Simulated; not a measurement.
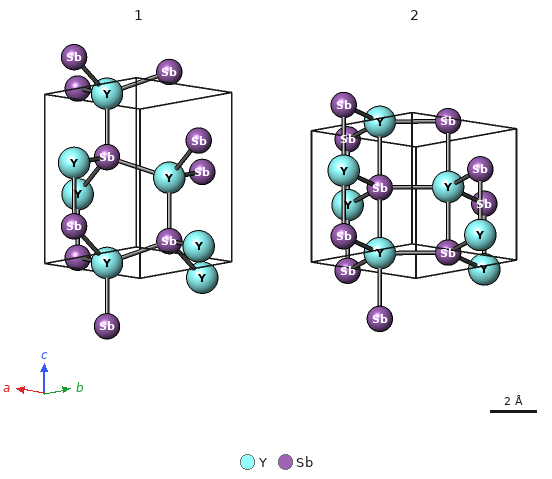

Two geometries of a crystal of YSb (built on the wurtzite type), drawn at one scale. One is the start of a relaxation, the other its converged end. Style: ball-and-stick. Shown: the cell of the calculation, from a free direction.

Theory: DFT PBEsol, scalar-relativistic, plane waves, PAW. Set-up: plane-wave cutoff 420 eV; k-point mesh 8 × 8 × 4; occupations gaussian; smearing width 0.05 eV; no spin polarisation; cell and atoms relaxed; force threshold 0.01 eV/Å; at most 60 steps.

### Which of the two is the end point?

Structure 2 is the relaxed one. Over 9 accepted moves (11 points after the start) the energy falls by 331 meV per atom. Largest force component: 0.11 eV/Å at the start, under 0.0001 eV/Å at the end. The pressure goes from 2.29 to 0.00 GPa. At 2 points the geometry stayed and the basis and grid were re-selected for the new cell (energy shift of 0.4 meV per atom at most each time). The largest moves relative to the cell, 0.38 Å, are those of Y and Sb atoms. Largest moves by element: Sb 0.38 Å, Y 0.38 Å. The drawn cell changes as follows: a = b 4.754 → 5.214 Å (+9.7 %), c 7.786 → 6.045 Å (−22.4 %); the volume changes by −6.6 %. Some distances before and after: Sb–Y 4.868 → 3.023 Å, Sb–Y 2.918 → 3.023 Å. New bonds form: Sb–Y (4.87 → 3.02 Å). Bond angles that change, for instance: Y–Sb–Y 109.6° → 90.0°, Sb–Y–Sb 109.6° → 90.0°, Y–Sb–Y 109.4° → 120.0°. The space group (tolerance 0.01 Å) goes from P6_3mc (No. 186) to P6_3/mmc (No. 194). The run took of the order of 5 core-minutes on a shared host.
